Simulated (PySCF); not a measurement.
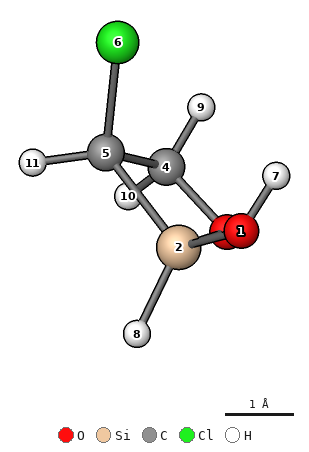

C$_{2}$H$_{5}$ClO$_{2}$Si, before the relaxation. A ball-and-stick model, seen from a free direction.

The start comes from GFN2-xTB. Its atoms were then displaced at random by about 0.01 Å.

The calculation used PySCF 2.14.0, density-fitted response routines, PBE0-D3(BJ)/def2-SVP geometry optimisation, gas phase.

```xyz
11

O     2.3596   -0.2828    0.1621
Si    0.8136   -0.5431    0.5968
O    -0.1748   -1.2996   -0.5107
C    -1.1461   -0.2996   -0.5774
C    -0.5658    0.7678    0.3058
Cl   -0.0959    2.2351   -0.5947
H     2.5750    0.1437   -0.6798
H     0.9235   -1.1418    1.9010
H    -1.3270    0.0003   -1.5933
H    -2.1112   -0.7101   -0.1616
H    -1.2127    1.1043    1.1361
```

**What does the optimiser find from here?**

After 7 geometry steps the energy has fallen by 14.7 kJ/mol. The largest move after the best rigid fit is that of H7, 0.38 Å. By element the largest moves are H 0.38 Å, Cl 0.28 Å, O 0.12 Å, Si 0.06 Å, C 0.05 Å. Some distances before and after: Si2–H8 1.439 → 1.479 Å, C4–C5 1.502 → 1.540 Å, O3–C4 1.396 → 1.434 Å, C4–H9 1.075 → 1.102 Å. Bond angles that change, for instance: O1–Si2–C5 122.1° → 115.1°, Si2–O1–H7 121.0° → 114.5°, Si2–C5–Cl6 116.6° → 111.4°.

Step by step:

| step | E − E(0), kJ/mol |
| --- | --- |
| 0 | 0.00 |
| 1 | -13.90 |
| 2 | -14.26 |
| 3 | -14.45 |
| 4 | -14.56 |
| 5 | -14.63 |
| 6 | -14.68 |
| 7 | -14.69 |

The structure at the end:

```xyz
11

O     2.3106   -0.2129    0.1120
Si    0.7930   -0.5921    0.6118
O    -0.2132   -1.4017   -0.4735
C    -1.1726   -0.3403   -0.5658
C    -0.5200    0.7515    0.3029
Cl    0.1523    2.1195   -0.6459
H     2.3468    0.4387   -0.6000
H     0.9551   -1.2732    1.9149
H    -1.3184   -0.0266   -1.6125
H    -2.1456   -0.6611   -0.1550
H    -1.1498    1.1725    1.0956
```

After the run, drawn alike:

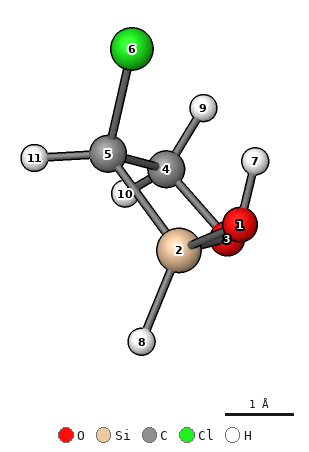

The PBE0-D3(BJ)/def2-SVP geometry optimisation behind this (11 atoms in its input) took 46 s of wall time on one thread of Arm Neoverse V1, with a peak memory of 0.49 GiB. The host was shared with other jobs.
